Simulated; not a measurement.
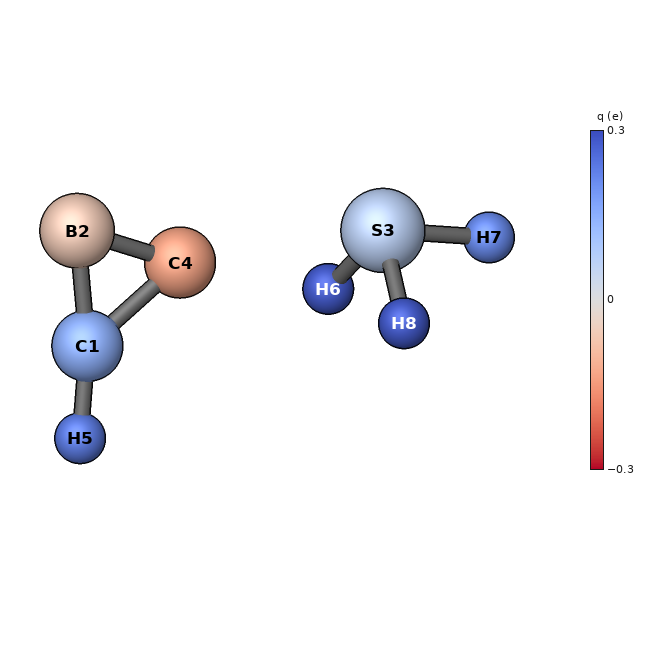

Atoms are coloured by their Mulliken charges. State: charge +1, singlet. The geometry was computed by an optimisation with PBE0-D4/def2-TZVP. No frequency run is at hand to confirm it as a minimum. Properties computed with RKS PBE0-D4/def2-TZVP.

Give the Mulliken charges atom by atom.

| atom | value (e) |
| --- | --- |
| C1 | 0.14 |
| B2 | −0.06 |
| S3 | 0.06 |
| C4 | −0.13 |
| H5 | 0.23 |
| H6 | 0.28 |
| H7 | 0.21 |
| H8 | 0.27 |

Mulliken values depend strongly on the basis set and can even reverse the polarity of a bond.

Cost: the PBE0-D4/def2-TZVP run behind this (8 atoms in its input) took 79 s of wall time on 2 threads of Arm Neoverse V1. The host was shared, so the time is rough. The program was a development build.
